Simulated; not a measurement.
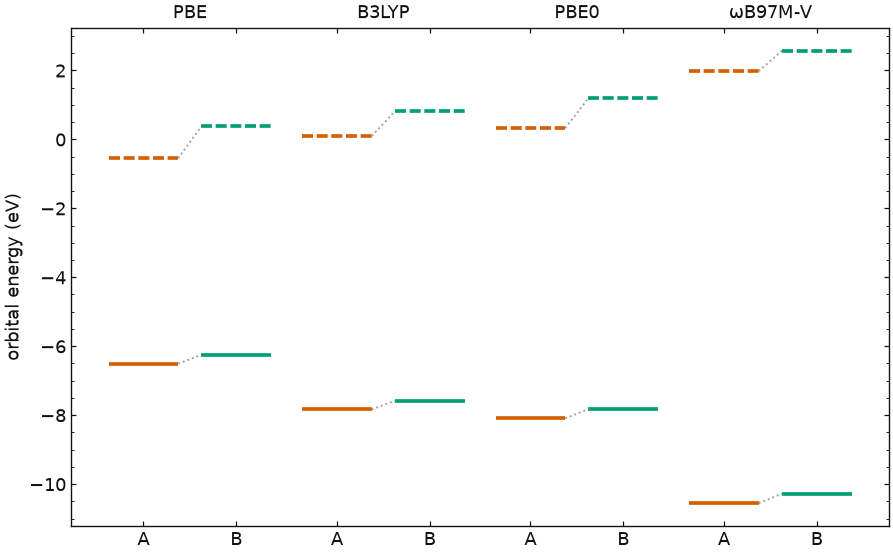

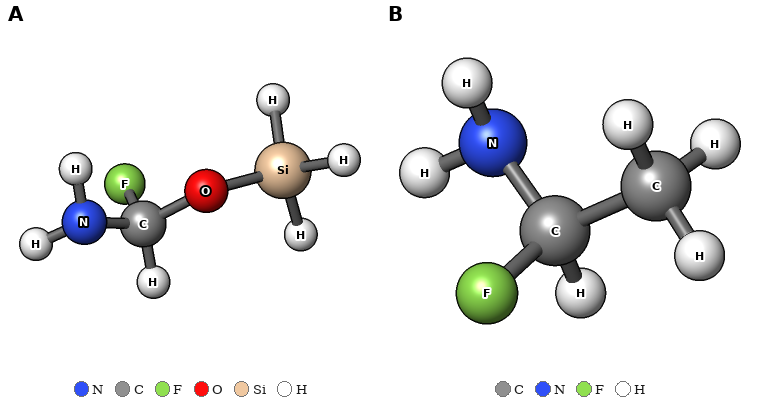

One change: A, CH₆FNOSi (SMILES N[C@@H](F)O[SiH3]), becomes B, C₂H₆FN (SMILES C[C@H](N)F). SiH₃O (bound through O) on C is replaced by CH₃. HOMO (solid) and LUMO (dashed) computed in def2-TZVPP at PBE0-D4/def2-TZVP geometries, both minima by their frequencies, gas phase. Empty levels above zero depend strongly on the basis.

What does the change do to HOMO and LUMO?

Answer. PBE: the HOMO rises by 0.26 eV, the LUMO rises by 0.92 eV, and the separation goes from 5.96 to 6.63 eV. B3LYP: the HOMO rises by 0.26 eV, the LUMO rises by 0.72 eV, and the separation goes from 7.93 to 8.39 eV. PBE0: the HOMO rises by 0.27 eV, the LUMO rises by 0.87 eV, and the separation goes from 8.42 to 9.02 eV. ωB97M-V: the HOMO rises by 0.27 eV, the LUMO rises by 0.59 eV, and the separation goes from 12.53 to 12.85 eV.

Do the functionals agree on the effect?

Answer. They agree on the direction for both levels; the HOMO shift lies between 0.26 and 0.27 eV and the LUMO shift between 0.59 and 0.92 eV, while the separations themselves differ by up to 6.6 eV between functionals.

Caveats: one conformer of each flexible molecule.
